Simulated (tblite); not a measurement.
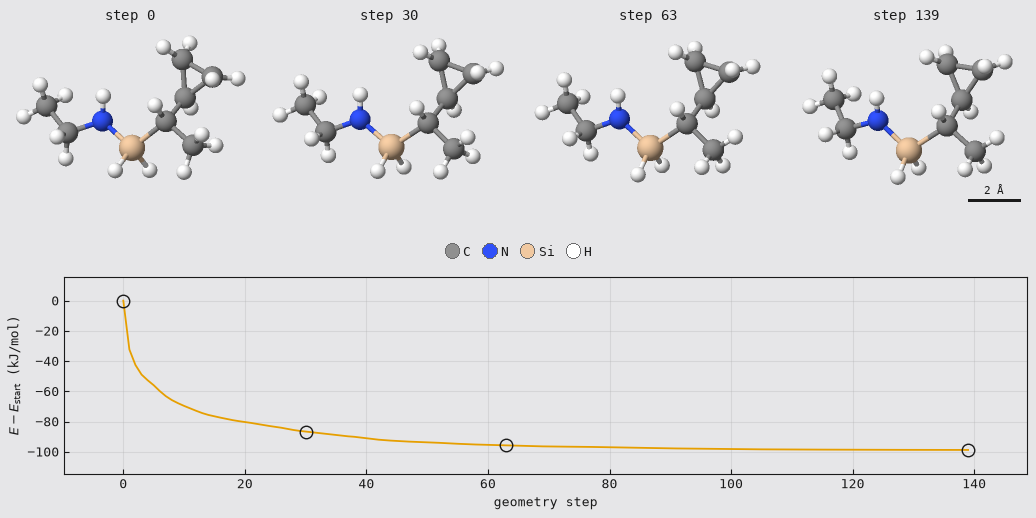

Frames of a relaxation of C7H17NSi, marked on the history of the run. A ball-and-stick model, seen at a tilt.

Level of theory: GFN2-xTB geometry optimisation, gas phase (tblite). 

> Describe the path.

The atom that moves furthest after the best rigid fit is an H atom (0.91 Å). Largest moves by element: H 0.91 Å, N 0.64 Å, C 0.51 Å, Si 0.21 Å. Near-neighbour distances that change, for instance: C–Si 1.843 → 1.904 Å, N–Si 1.763 → 1.710 Å, C–H 1.142 → 1.091 Å, H–N 1.051 → 1.008 Å. Bond angles that change, for instance: Si–N–H 109.1° → 120.0°, C–C–C 110.7° → 120.3°, C–N–Si 114.8° → 123.9°. Among other motions, torsion angles change about C–C by about 40°, C–C by about 25°, C–C by about 20°. The energy falls by 98.8 kJ/mol in 139 geometry steps. From step 0 to 30: H atoms move most (0.43 Å), energy −86.6 kJ/mol. From step 30 to 63: an H atom moves most (0.55 Å), energy −9.17 kJ/mol. From step 63 to 139: an H atom moves most (0.49 Å), energy −3.00 kJ/mol.

| step | E − E(0), kJ/mol |
| --- | --- |
| 0 | 0.00 |
| 1 | -32.34 |
| 2 | -42.61 |
| 3 | -48.93 |
| 4 | -52.67 |
| 5 | -55.97 |
| 6 | -59.86 |
| 7 | -63.23 |
| 8 | -65.83 |
| 9 | -67.87 |
| 10 | -69.66 |
| 17 | -78.30 |
| 24 | -82.94 |
| 30 | -86.64 |
| 37 | -89.80 |
| 44 | -92.64 |
| 51 | -93.92 |
| 58 | -95.22 |
| 64 | -95.91 |
| 71 | -96.57 |
| 78 | -96.90 |
| 85 | -97.39 |
| 91 | -97.83 |
| 98 | -98.18 |
| 105 | -98.42 |
| 112 | -98.58 |
| 119 | -98.64 |
| 125 | -98.71 |
| 132 | -98.78 |
| 139 | -98.81 |

Run time: the GFN2-xTB geometry optimisation behind this (26 atoms in its input) took 1.2 s on one thread of Intel Xeon 6975P-C, with a peak memory of 0.18 GiB. The host was shared with other jobs, which can slow a run.
